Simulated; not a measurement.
## Na on Al(110): change of the work function

Wanted: Δφ(θ) for Na/Al(110), starting from the hollow site.

Main program and level: unnamed code; plane-wave DFT, LDA, built-in PAW.

### 1. The structure

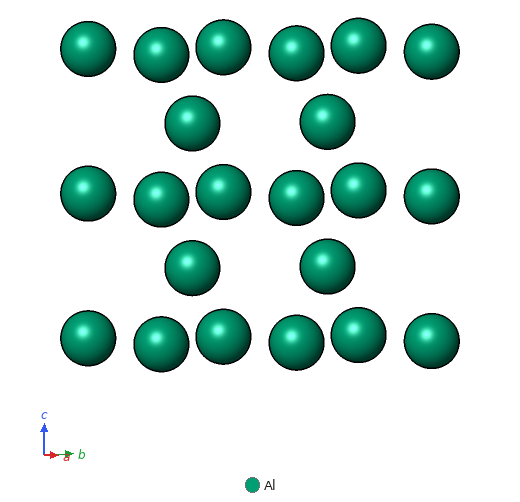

The starting structure, seen from the side, with the c axis up (aluminium teal). 1×2×1 cells are drawn. Some periodic images of atoms are drawn too.

The cell holds 5 atoms: 5 Al. Cell: a = 4.050 Å, b = 2.864 Å, c = 23.728 Å, α = 90.0°, β = 90.0°, γ = 90.0°. Vacuum lies along c.

### 2. The clean slab

The bare slab comes first, as the zero from which every change is counted. The two lowest layers are held at bulk places and the upper ones relax. The dipole correction removes the false field that a one-sided slab makes across the periodic vacuum, so each face gets a flat vacuum level of its own.

The input, input.yaml:

```yaml
crystal:
  lattice:
    - [4.05, 0.0, 0.0]
    - [0.0, 2.8637824638, 0.0]
    - [0.0, 0.0, 23.7275649276]
  atoms:
    - { symbol: Al, position: [0.0, 0.0, 0.3793056737] }
    - { symbol: Al, position: [0.5, 0.5, 0.4396528368] }
    - { symbol: Al, position: [0.0, 0.0, 0.5] }
    - { symbol: Al, position: [0.5, 0.5, 0.5603471632] }
    - { symbol: Al, position: [0.0, 0.0, 0.6206943263] }
kpoints:
  mp_grid: { grid: [8, 10, 1] }
hamiltonian:
  xc: lda
scf:
  occupations: { method: fermi_dirac, width: 0.1 }
  convergence: { dr2_threshold: 1.0e-08 }
efield:
  axis: 3
  dipole_correction: true
  ramp_position: 0.97
  ramp_width: 0.06
relax:
  f_tol: 0.02
  max_steps: 60
  constraints: [{ sites: [0, 1] }]
output:
  write_potential: true
  write_density: true
  volumetric_format: npy
```

Command:

```sh
> dft run input.yaml --threads 4 --pin off --max-ram 6144MiB --backend cpu --events-out ev --progress --plain --runs-dir out
```

Numbers of over 12 decimals in the logs are rounded to 6 here.

Output:

```text
Engine: dft, aarch64-unknown-linux-gnu
Pseudopotentials: kind: paw
Pseudopotential: Al, paw, valence charge 3, recommended cutoff 420 eV (normal), Al.paw
Functional definition: SPW92
  exchange = slater_x
  correlation = pw_c
Crystal: 5 atoms, lattice volume = 275.200 Å³
Basis set: ecut = 420 eV, 5383 PW (Γ)
Bands: 13, of which v1, the nominal top of the filled ones, is band 8 counted from 1 (7 counted from 0)
Symmetry: 4 space group operations
k-points: 30 of 80
Non-local potential: Al, projectors of the file, l = 0: 2, l = 1: 2, l = 2: 1
PAW form: soft (Blöchl's): semilocal exchange-correlation on the pseudo side does not see the compensation charge
PAW frozen core: Al, regenerated for the run's functional, and the local potential with it (the file was generated under x = pbe(κ = 0.804, μ = 0.219515), c = pbe(β = 0.066725))
PAW one-centre angular grid: Al, 110 points (default); XC on 64 Gauss nodes
Initial density: superposition of atomic densities (neutral atoms: chi_scale 0, normalization atom), corrected by the library's trained network
Initial wavefunctions: pseudopotential atomic-orbital guess
Functional: x = slater, c = lda
SCF iter   1: F=—  HF=-2562.693863 eV  |F-HF|=—  |Δ(HF+E_count)|=         —  Δρ=2.01e-3  dr2=1.43e-2  ethr=1.77e-3  p=0.000 e·Å  D=8.51e-15 V/Å  ΔV_dip=-0.00 eV  dr2_dipole=1.87e-8  V_vac-E_F(+/−)=4.13/4.13 eV  ⟨swp⟩=8.7  Hψ=3190  notcnv=0
efield: sawtooth ramp at fractional position 0.9700 (set: `efield.ramp_position`, or a place that a band, a saddle search or an elastic batch's reference lends), width 0.0600; the density the first Hamiltonian is built on has a dipole p = 0.000 e·Å; the dipole correction subtracts the counter field D = 8.51e-15 V/Å, which shifts the + side's vacuum level by -0.00 eV against the − side's; the planar-averaged density in the ramp window peaks in size at 5.3e-6 e/Å³
preconditioner: auto → LDOS  [metal: Δε(μ)=0.012 eV  Ē_g=6.199 eV  σ=0.100 eV  W_gap=0.03  n_scr=22 (ndim 8)  ℏωp=8.7 eV  f_vac=0.557  D(μ)=2.59/eV (n_scr^D=8)  β→1.0]
SCF iter   2: F=—  HF=-2562.691051 eV  |F-HF|=—  |Δ(HF+E_count)|=   2.81e-3  Δρ=3.92e-4  dr2=4.74e-4  ethr=9.55e-5  p=0.000 e·Å  D=6.70e-6 V/Å  ΔV_dip=-0.00 eV  dr2_dipole=3.03e-8  V_vac-E_F(+/−)=4.15/4.15 eV  ⟨swp⟩=2.7  Hψ=927  notcnv=0
SCF iter   3: F=—  HF=-2562.691255 eV  |F-HF|=—  |Δ(HF+E_count)|=   2.04e-4  Δρ=1.27e-4  dr2=1.04e-4  ethr=3.16e-6  p=0.000 e·Å  D=3.74e-6 V/Å  ΔV_dip=-0.00 eV  dr2_dipole=5.26e-11  V_vac-E_F(+/−)=4.15/4.15 eV  ⟨swp⟩=2.4  Hψ=720  notcnv=0
SCF iter   4: F=—  HF=-2562.691261 eV  |F-HF|=—  |Δ(HF+E_count)|=   6.21e-6  Δρ=2.91e-5  dr2=2.83e-6  ethr=6.92e-7  p=0.000 e·Å  D=1.04e-6 V/Å  ΔV_dip=-0.00 eV  dr2_dipole=2.41e-11  V_vac-E_F(+/−)=4.15/4.15 eV  ⟨swp⟩=2.3  Hψ=639  notcnv=0
SCF iter   5: F=—  HF=-2562.691270 eV  |F-HF|=—  |Δ(HF+E_count)|=   9.43e-6  Δρ=3.64e-6  dr2=9.33e-8  ethr=1.88e-8  p=0.000 e·Å  D=2.10e-7 V/Å  ΔV_dip=-0.00 eV  dr2_dipole=4.95e-12  V_vac-E_F(+/−)=4.15/4.15 eV  ⟨swp⟩=2.3  Hψ=666  notcnv=0
SCF iter   6: F=-2562.691270 eV  HF=-2562.691270 eV  |F-HF|=1.01e-8  |Δ(HF+E_count)|=   4.42e-8  Δρ=9.68e-7  dr2=5.08e-9  ethr=6.67e-11  p=0.000 e·Å  D=2.40e-8 V/Å  ΔV_dip=-0.00 eV  dr2_dipole=6.92e-15  V_vac-E_F(+/−)=4.15/4.15 eV  ⟨swp⟩=10.0  Hψ=2689  notcnv=0
SCF 1 converged in 6 iterations: F = -2562.691270 eV  dr2 = 5.08e-9
  greatest PAW one-centre occupation: 0.495 electrons in one spin orbital (limit 2), on the Al atom at site 0 (counted from 0), in its partial waves of l = 0
relax step   1: F+E_penalty+E_count = -2562.69127038 eV  Δ(F+E_penalty+E_count) = +0.000e0 eV  max|allowed force component| = 3.980e-1 eV/Å  Δτ_max = 0.0000 Å  (6 SCF iters, accepted)
Initial density: handed on by an earlier stage of this run
Initial wavefunctions: those handed on with the density
iter 1 solved again at ethr=4.00e-4 eV; its pass at ethr=3.10e-3 eV (dr2=6.01e-2 eV) is discarded
SCF iter   1: F=—  HF=-2562.741778 eV  |F-HF|=—  |Δ(HF+E_count)|=         —  Δρ=2.17e-3  dr2=6.68e-2  ethr=4.00e-4  p=0.000 e·Å  D=2.36e-8 V/Å  ΔV_dip=-0.00 eV  dr2_dipole=2.10e-3  V_vac-E_F(+/−)=4.21/4.21 eV  ⟨swp⟩=1.5  Hψ=2590  notcnv=0
efield: sawtooth ramp at fractional position 0.9700 (set: `efield.ramp_position`, or a place that a band, a saddle search or an elastic batch's reference lends), width 0.0600; the density the first Hamiltonian is built on has a dipole p = 0.000 e·Å; the dipole correction subtracts the counter field D = 2.36e-8 V/Å, which shifts the + side's vacuum level by -0.00 eV against the − side's; the planar-averaged density in the ramp window peaks in size at 7.3e-8 e/Å³
eigensolver tolerance schedule calibrated: the retry pair's looser diagonalisation under-reported the residual by θ = 0.10 (0.11/decade); ethr = c·dr2/N_el runs at the constant in force after the calibration composes with the one it found (an armed cap, an earlier calibration), c = 7.8e-2
preconditioner: auto → LDOS  [metal: Δε(μ)=0.012 eV  Ē_g=6.316 eV  σ=0.100 eV  W_gap=0.03  n_scr=22 (ndim 8)  ℏωp=8.7 eV  f_vac=0.564  D(μ)=2.51/eV (n_scr^D=8)  β→1.0]
SCF iter   2: F=—  HF=-2562.732921 eV  |F-HF|=—  |Δ(HF+E_count)|=   8.86e-3  Δρ=1.05e-3  dr2=9.46e-3  ethr=3.48e-4  p=0.004 e·Å  D=2.86e-3 V/Å  ΔV_dip=-0.07 eV  dr2_dipole=5.02e-5  V_vac-E_F(+/−)=4.09/4.16 eV  ⟨swp⟩=2.7  Hψ=694  notcnv=0
SCF iter   3: F=—  HF=-2562.731437 eV  |F-HF|=—  |Δ(HF+E_count)|=   1.48e-3  Δρ=2.22e-4  dr2=5.93e-4  ethr=4.93e-5  p=-0.000 e·Å  D=-2.19e-4 V/Å  ΔV_dip=0.01 eV  dr2_dipole=4.45e-5  V_vac-E_F(+/−)=4.17/4.16 eV  ⟨swp⟩=2.4  Hψ=636  notcnv=0
SCF iter   4: F=—  HF=-2562.731392 eV  |F-HF|=—  |Δ(HF+E_count)|=   4.52e-5  Δρ=4.25e-5  dr2=2.03e-5  ethr=3.09e-6  p=-0.000 e·Å  D=-2.62e-4 V/Å  ΔV_dip=0.01 eV  dr2_dipole=5.31e-7  V_vac-E_F(+/−)=4.17/4.16 eV  ⟨swp⟩=2.3  Hψ=630  notcnv=0
SCF iter   5: F=—  HF=-2562.731392 eV  |F-HF|=—  |Δ(HF+E_count)|=   1.08e-7  Δρ=9.83e-6  dr2=4.30e-7  ethr=1.06e-7  p=-0.001 e·Å  D=-4.54e-4 V/Å  ΔV_dip=0.01 eV  dr2_dipole=2.83e-8  V_vac-E_F(+/−)=4.17/4.16 eV  ⟨swp⟩=2.3  Hψ=601  notcnv=0
SCF iter   6: F=—  HF=-2562.731401 eV  |F-HF|=—  |Δ(HF+E_count)|=   8.84e-6  Δρ=2.18e-6  dr2=3.17e-8  ethr=2.24e-9  p=-0.001 e·Å  D=-4.99e-4 V/Å  ΔV_dip=0.01 eV  dr2_dipole=6.76e-12  V_vac-E_F(+/−)=4.17/4.16 eV  ⟨swp⟩=2.5  Hψ=680  notcnv=0
SCF iter   7: F=-2562.731401 eV  HF=-2562.731401 eV  |F-HF|=4.56e-9  |Δ(HF+E_count)|=   4.88e-8  Δρ=4.28e-7  dr2=8.09e-10  ethr=5.21e-11  p=-0.001 e·Å  D=-5.08e-4 V/Å  ΔV_dip=0.01 eV  dr2_dipole=6.26e-11  V_vac-E_F(+/−)=4.17/4.16 eV  ⟨swp⟩=9.5  Hψ=2554  notcnv=0
SCF 2 converged in 7 iterations: F = -2562.731401 eV  dr2 = 8.09e-10
relax step   2: F+E_penalty+E_count = -2562.73140065 eV  Δ(F+E_penalty+E_count) = -4.013e-2 eV  max|allowed force component| = 1.140e-1 eV/Å  Δτ_max = 0.1940 Å  (7 SCF iters, accepted)
SCF iter   1: F=—  HF=-2562.733621 eV  |F-HF|=—  |Δ(HF+E_count)|=         —  Δρ=4.28e-4  dr2=2.42e-3  ethr=1.38e-4  p=-0.001 e·Å  D=-5.08e-4 V/Å  ΔV_dip=0.01 eV  dr2_dipole=4.73e-4  V_vac-E_F(+/−)=4.18/4.17 eV  ⟨swp⟩=2.1  Hψ=1263  notcnv=0
efield: sawtooth ramp at fractional position 0.9700 (set: `efield.ramp_position`, or a place that a band, a saddle search or an elastic batch's reference lends), width 0.0600; the density the first Hamiltonian is built on has a dipole p = -0.001 e·Å; the dipole correction subtracts the counter field D = -5.08e-4 V/Å, which shifts the + side's vacuum level by +0.01 eV against the − side's; the planar-averaged density in the ramp window peaks in size at 8.8e-8 e/Å³
preconditioner: auto → LDOS  [metal: Δε(μ)=0.012 eV  Ē_g=6.301 eV  σ=0.100 eV  W_gap=0.03  n_scr=22 (ndim 8)  ℏωp=8.7 eV  f_vac=0.564  D(μ)=2.47/eV (n_scr^D=8)  β→1.0]
SCF iter   2: F=—  HF=-2562.733218 eV  |F-HF|=—  |Δ(HF+E_count)|=   4.02e-4  Δρ=1.48e-4  dr2=1.11e-4  ethr=1.61e-5  p=-0.000 e·Å  D=-1.38e-4 V/Å  ΔV_dip=0.00 eV  dr2_dipole=4.71e-6  V_vac-E_F(+/−)=4.17/4.17 eV  ⟨swp⟩=2.6  Hψ=863  notcnv=0
SCF iter   3: F=—  HF=-2562.733244 eV  |F-HF|=—  |Δ(HF+E_count)|=   2.57e-5  Δρ=3.57e-5  dr2=1.35e-5  ethr=7.37e-7  p=-0.000 e·Å  D=-1.91e-4 V/Å  ΔV_dip=0.00 eV  dr2_dipole=5.35e-9  V_vac-E_F(+/−)=4.17/4.17 eV  ⟨swp⟩=2.3  Hψ=635  notcnv=0
SCF iter   4: F=—  HF=-2562.733245 eV  |F-HF|=—  |Δ(HF+E_count)|=   1.36e-6  Δρ=9.12e-6  dr2=7.34e-7  ethr=8.99e-8  p=-0.000 e·Å  D=-2.96e-4 V/Å  ΔV_dip=0.01 eV  dr2_dipole=3.73e-8  V_vac-E_F(+/−)=4.17/4.17 eV  ⟨swp⟩=2.3  Hψ=614  notcnv=0
SCF iter   5: F=—  HF=-2562.733253 eV  |F-HF|=—  |Δ(HF+E_count)|=   7.84e-6  Δρ=1.84e-6  dr2=3.91e-8  ethr=4.89e-9  p=-0.000 e·Å  D=-3.03e-4 V/Å  ΔV_dip=0.01 eV  dr2_dipole=2.37e-11  V_vac-E_F(+/−)=4.17/4.17 eV  ⟨swp⟩=2.4  Hψ=637  notcnv=0
SCF iter   6: F=-2562.733253 eV  HF=-2562.733253 eV  |F-HF|=2.87e-9  |Δ(HF+E_count)|=   4.75e-8  Δρ=3.50e-7  dr2=7.82e-10  ethr=6.67e-11  p=-0.000 e·Å  D=-3.13e-4 V/Å  ΔV_dip=0.01 eV  dr2_dipole=3.74e-12  V_vac-E_F(+/−)=4.17/4.17 eV  ⟨swp⟩=9.4  Hψ=2546  notcnv=0
SCF 3 converged in 6 iterations: F = -2562.733253 eV  dr2 = 7.82e-10
  greatest PAW one-centre occupation: 0.496 electrons in one spin orbital (limit 2), on the Al atom at site 0 (counted from 0), in its partial waves of l = 0
relax step   3: F+E_penalty+E_count = -2562.73325321 eV  Δ(F+E_penalty+E_count) = -1.853e-3 eV  max|allowed force component| = 1.324e-2 eV/Å  Δτ_max = 0.0283 Å  (6 SCF iters, accepted)
NSCF: frozen V_eff on 30 k-points
the band table was solved once a step of the walk had ended and its energy, with any forces and stress, was formed, with the checks that follow a solve (3656 applications of the Hamiltonian). They found nothing against the state; the energy, forces and stress were not computed again (output.eigenvalues in the input reference)
WARN: The output density's exchange-correlation potential varies sharply where the density is thin. Do not read a vacuum level from v_tot or v_xc, or from such a field of the output density. On a cell that repeats whose density bears no net charge and no dipole along the vacuum's axis use v_es (v_loc + v_h of the components); under efield.dipole_correction with no amplitude use v_es + v_field, which holds any externa [...]
SCF converged after 6 iterations
Free energy (F): -2562.733253 eV
Harris-Foulkes:  -2562.733253 eV  (|F-HF|=2.87e-9)
Internal energy: -2562.654114 eV  (E = F + TS)
E sigma→0 (E₀):  -2562.693684 eV
Entropy (-TS):   -0.079139 eV (-15.828 meV/atom)
Fermi energy:    -0.516149 eV
Dipole field:    D = -0.000311 V/Å  (p = -0.000473 e·Å, saw-weighted, corrected)
Work function:   Φ+ = 4.1749 eV   Φ− = 4.1675 eV
Levels:          The Fermi level and band energies are counted from a zero that moves with the ramp; work functions are not
--- Per-component energies (eV) ---
  E_band       = -70.290874
  E_kinetic    = 108.624271
  E_local      = -3379.158919  (includes V_loc(G=0)·N_el)
  E_nonlocal   = 55.814219
  E_hartree    = 1652.891609
  E_xc         = -192.895935
  E_vxc        = -141.536789  (∫ρ·V_xc dr)
  E_paw        = -2216.097524  (= ΣΔE_a)
  E_vpaw       = -19.815900  (= ΣTr[D̂ρ^β])
  E_aug_tail   = -0.000019  (compensation charges beyond the density's cutoff)
  E_efield     = 0.000000  (sawtooth field / dipole correction)
  E_vefield    = -0.000333  (∫n·V_field dr)
  E_ewald      = 1407.889602
  E_core_change = 0.278583  (= ΣΔE_core)
  E_smearing   = -0.079139  (= −TS)
  E_closure    = 0.000000  (closes the sum)
  Σ components = -2562.733253   (vs F -2562.733253, Δ=0.00e0)
--- Forces (eV/Å), atoms counted from 1 ---
  atom   1  Al     0.00000000     0.00000000     0.25735134
  atom   2  Al     0.00000000     0.00000000    -0.27128418
  atom   3  Al     0.00000000     0.00000000     0.01324364
  atom   4  Al     0.00000000     0.00000000     0.00348188
  atom   5  Al     0.00000000     0.00000000    -0.00290038
  max |Σ_I F_I| component: 1.08e-4 eV/Å
--- Band table (eV; the first three rows and the last of 30) ---
  k-point 0: bands = [... 4 lower, -3.1165, -1.7518, -1.4421, -1.1723, 0.1029, 1.2273, 1.6576, 2.8728, ... 1 higher]
  k-point 1: bands = [... 4 lower, -2.9526, -1.5805, -1.2783, -1.0161, 0.2685, 1.3914, 1.7985, 2.5722, ... 1 higher]
  k-point 2: bands = [... 4 lower, -2.4604, -1.1290, -0.7867, -0.6913, 0.1599, 0.7087, 1.5174, 1.8834, ... 1 higher]
  k-point 29: bands = [... 4 lower, -3.3283, -3.2145, -3.0262, -1.9691, -1.2058, -0.2064, 0.1560, 0.3717, ... 1 higher]
--- Relaxed structure (3 steps of the walk, 3 accepted, 0 SCFs on fresh bases) ---
  F+E_penalty+E_count = -2562.73325321 eV   max|allowed force component| = 1.324e-2 eV/Å
  atoms:
    - { symbol: Al, position: [0.0, 0.0, 0.3793056737] }
    - { symbol: Al, position: [0.5, 0.5, 0.4396528368] }
    - { symbol: Al, position: [0.0, 0.0, 0.496396] }
    - { symbol: Al, position: [0.5, 0.5, 0.558089] }
    - { symbol: Al, position: [0.0, 0.0, 0.611527] }
```

The job ended after 22 s (4 threads of Arm Neoverse N1, shared host; peak memory 0.45 GiB).

The steps of the relaxation:

```
step  energy less that of the first step (eV)  largest force component (eV/Å)
   1                                   0.0000                          0.3980
   2                                  -0.0401                          0.1140
   3                                  -0.0420                          0.0132
```

The run keeps the 4 symmetry operations that it works with, so distortions that break them were not tested.

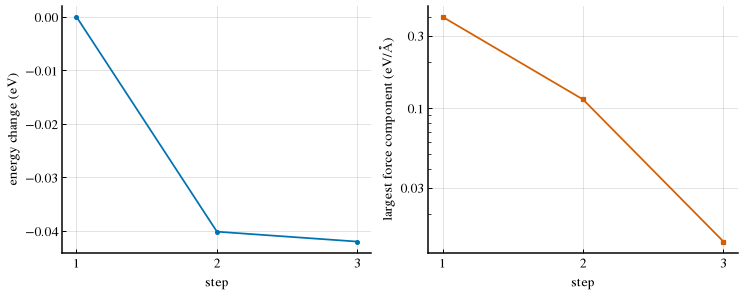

Energy and largest force along the relaxation.

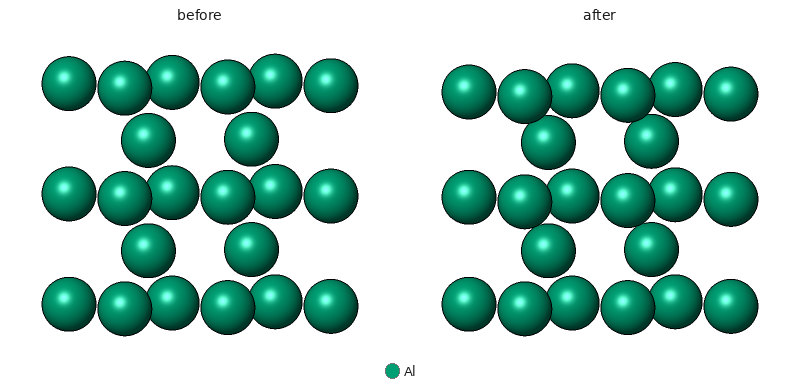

Before and after, at one scale.

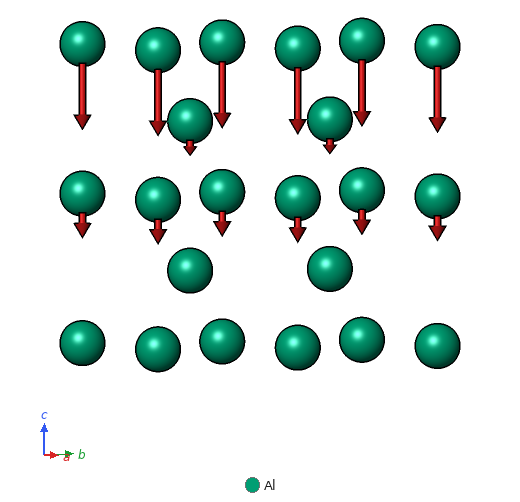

Displacements in the relaxation, exaggerated; the longest in the cell stands for 0.22 Å. 1×2×1 cells are drawn. Some periodic images of atoms are drawn too.

The atoms that moved most (Å):

```
atom     dx     dy      dz  length
 Al5  0.000  0.000  -0.218   0.218
 Al3  0.000  0.000  -0.086   0.086
 Al4  0.000  0.000  -0.054   0.054
```

This step gave:

* energy at zero smearing: -2562.6937 eV
* work function, upper face: 4.175 eV
* dipole along the normal: -4.73e-4 e·Å

Running mean over 1.432 Å of the planar mean; the ramp of the sawtooth is left out. Electron's electrostatic potential energy less the Fermi level against z:

```
z (Å)  electron's electrostatic potential energy less the Fermi level (eV)
    3                                                                 4.17
    4                                                                 4.17
    5                                                                 4.16
    6                                                                 4.13
    7                                                                 3.76
    8                                                                0.793
    9                                                                -3.60
   10                                                                -4.65
   11                                                                -4.99
   12                                                                -4.70
   13                                                                -4.79
   14                                                                -5.10
   15                                                                -1.79
   16                                                                 2.83
   17                                                                 4.05
   18                                                                 4.16
   19                                                                 4.17
   20                                                                 4.17
```

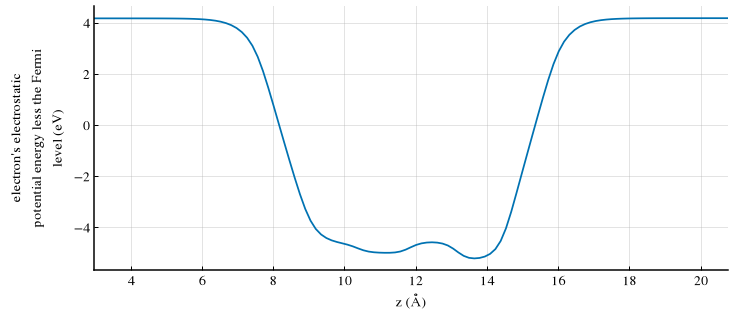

Electron's electrostatic potential energy less the Fermi level, plotted against z.

The relaxation took 3 steps and lowered the energy by 0.042 eV; the largest force on the free atoms ends at 0.013 eV/Å.

The work function of the upper face is 4.17 eV.

[end of part 1 of 6]

[Logs are printed without paths, hosts, clocks, repeated set-up lines and the standing remarks that a program may print on its own settings, such as how far it seeks lower states.]

[Hosts, paths, dates, database ids (printed as entryN), source tags and the programs' standing remarks are cut or masked in the printed files.]

[Maps of the electrostatic potential energy from the program leave out the sawtooth potential of an applied field or a dipole correction, so their vacuum need not be flat; planar profiles and work functions include it.]
